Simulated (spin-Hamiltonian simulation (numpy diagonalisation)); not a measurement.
# Two EPR spectra of Pb³⁺

Both are simulated powder spectra of Pb³⁺ (an ion with a single 6s electron) at 9.4 GHz, from spin Hamiltonians that differ in one respect. One sample has natural isotopes, the other (second curve) is enriched in ²⁰⁷Pb, whose nuclear spin is 1/2.

For spectrum 1: spin S = 1/2; g = 2.0222, 2.0230 and 2.0278 along x, y and z; A(²⁰⁷Pb) = 41050 MHz for the 22.1 % of Pb atoms that are ²⁰⁷Pb.

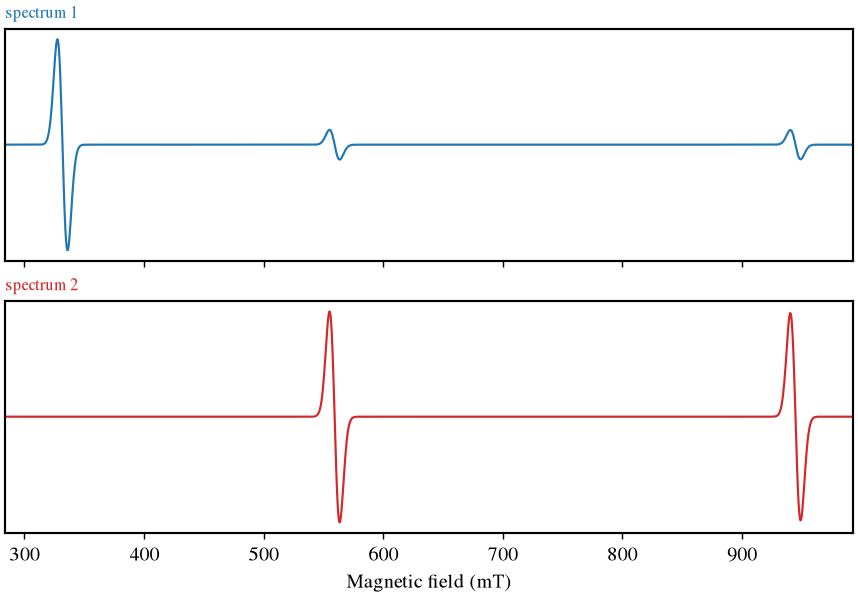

In the enriched sample the intensity moves into the two hyperfine components. Neighbouring atoms are taken to have no nuclear spin in either spectrum.
